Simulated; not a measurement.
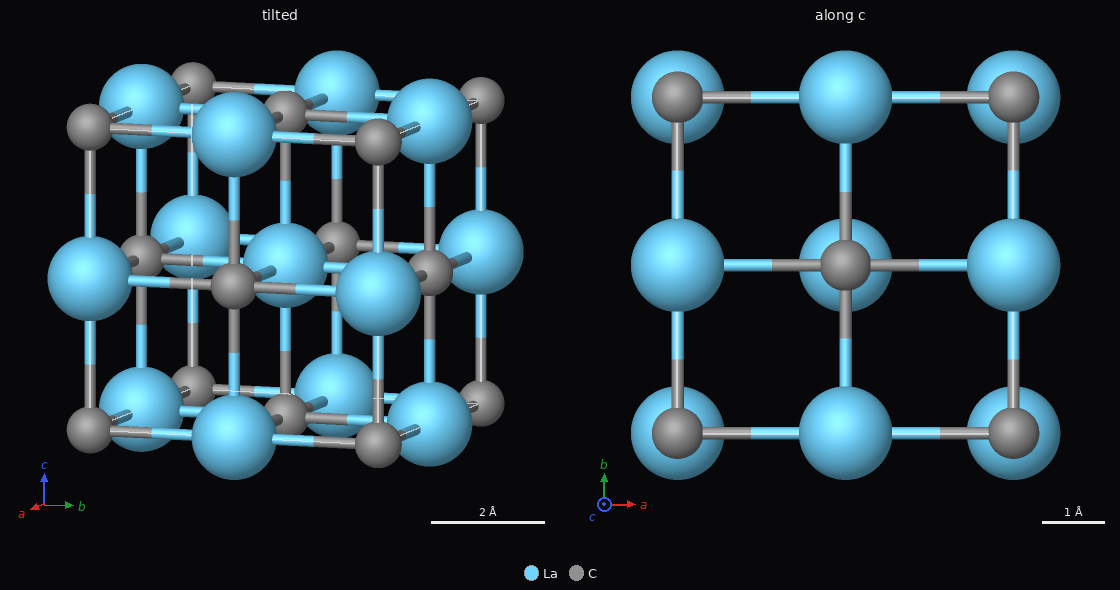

This ball-and-stick model is shown slightly off an axis and along the c axis. Lines trace the edges of the conventional unit cell.

LaC, rock salt (NaCl type), space group Fm-3m (No. 225), a = 5.433 Å, b = 5.433 Å, c = 5.433 Å, α = 90.00°, β = 90.00°, γ = 90.00°. It goes back to a structure type filled with these elements by a generator (whether the compound takes this form wasn't checked). Earlier steps of the study may have refined or changed the cell and positions. It was run through an electronic-structure code as a DFT input.

This one geometry was computed with an electronic-structure code (DFT, plane waves, PAW) at five levels of theory: PBEsol, r2SCAN, PBE, PBE with spin-orbit coupling and LDA.

Q: Which level gives the highest pressure at this volume, and what does that say about its equilibrium volume?

A: Highest: r2SCAN (0.5 GPa), which points to the largest equilibrium volume. Lowest, with the smallest volume: LDA (-5.7 GPa). Levels within 0.5 GPa of each other can't be told apart.

Q: How does the band gap change with the level of theory?

A: All levels give a metal.

Q: Collect the results in a table.

A:
| level | cutoff (eV) | k-mesh of the run's cell | gap (eV) | pressure (GPa) |
| --- | --- | --- | --- | --- |
| PBEsol | 420 | 12×12×12 | metal | -3.6 |
| r2SCAN | 500 | 12×12×12 | metal | 0.5 |
| PBE | 420 | 12×12×12 | metal | 0.0 |
| PBE with spin-orbit coupling | 420 | 12×12×12 | metal | -0.3 |
| LDA | 420 | 12×12×12 | metal | -5.7 |

Gaps are taken on the k-mesh, the band path or extra points of each run.

Wall-clock times with 2 atoms in the input: PBE single point, 1.3 s; LDA single point, 1.7 s; PBEsol single point, 1.7 s; r2SCAN single point, 3.9 s; PBE single point with spin-orbit coupling, 11 s. They ran on 2 threads of Arm Neoverse V1. Launch command: `dft run input.yaml --threads 2 --pin off --max-ram 2662MiB --backend cpu --events-out ev --progress --plain --runs-dir out`. The times give a sense of scale, and aren't a controlled comparison. The hosts were shared with other jobs. The program was a development build.
